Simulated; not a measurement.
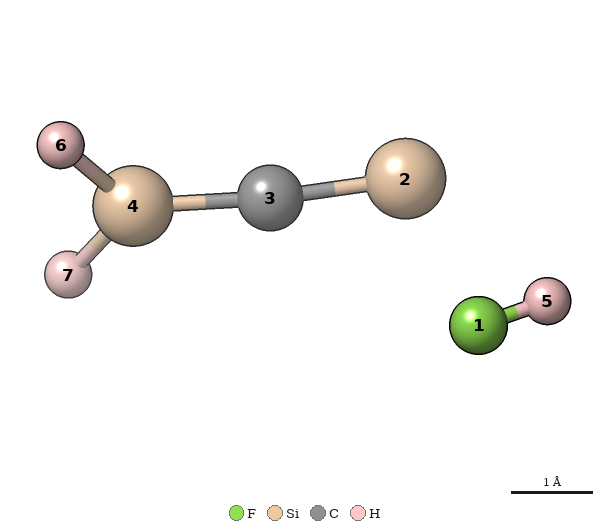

Orthographic view. Depth is shown by fading: the farther an atom, the more it takes the colour of the background. Computed geometry: PBE-D4/def2-SVP optimisation. No frequency run is at hand to confirm it as a minimum.

List all interatomic distances (Å) as a matrix.

```
atom    F1   Si2    C3   Si4    H5    H6    H7
  F1  0.00                                    
 Si2  2.57  0.00                              
  C3  3.36  1.70  0.00                        
 Si4  4.77  3.41  1.71  0.00                  
  H5  0.94  2.68  3.87  5.42  0.00            
  H6  5.68  4.43  2.85  1.50  6.36  0.00      
  H7  5.67  4.44  2.85  1.50  6.34  2.47  0.00
```

Run time: the calculation behind this (7 atoms in its input) took 12 s (wall time) on 2 threads of AMD EPYC 9R45. The host was shared with other jobs. The program was a development build.
